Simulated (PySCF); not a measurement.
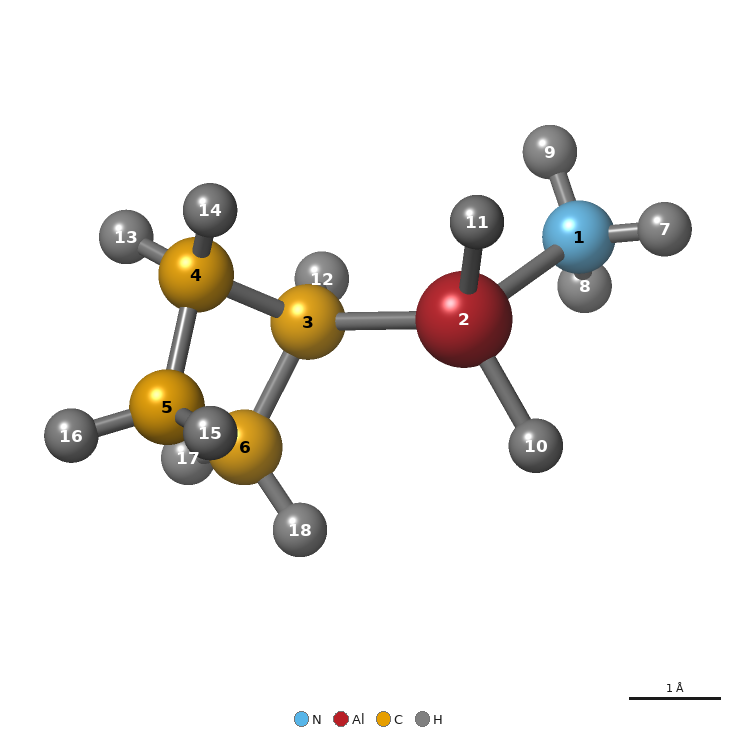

The geometry was computed by an optimisation with PBE0-D3(BJ)/def2-SVP. No frequency run is at hand to confirm it as a minimum.

Question: Describe the coordination of atom 1.

Answer: N1 has 4 neighbours (Al2 at 2.08, H7 at 1.02, H8 at 1.02, H9 at 1.02 Å); the arrangement is tetrahedral.

Question: What is the geometry at Al2?

Answer: Al2 has 4 neighbours (N1 at 2.08, C3 at 2.00, H10 at 1.61, H11 at 1.61 Å); the arrangement is tetrahedral.

Question: What is the dihedral angle C6–C3–C4–C5?

Answer: 21° in size, that is syn (eclipsed).

Timing: the PBE0-D3(BJ)/def2-SVP geometry optimisation behind this (18 atoms in its input) took 2.1 min (wall time) on one thread (processor not recorded).
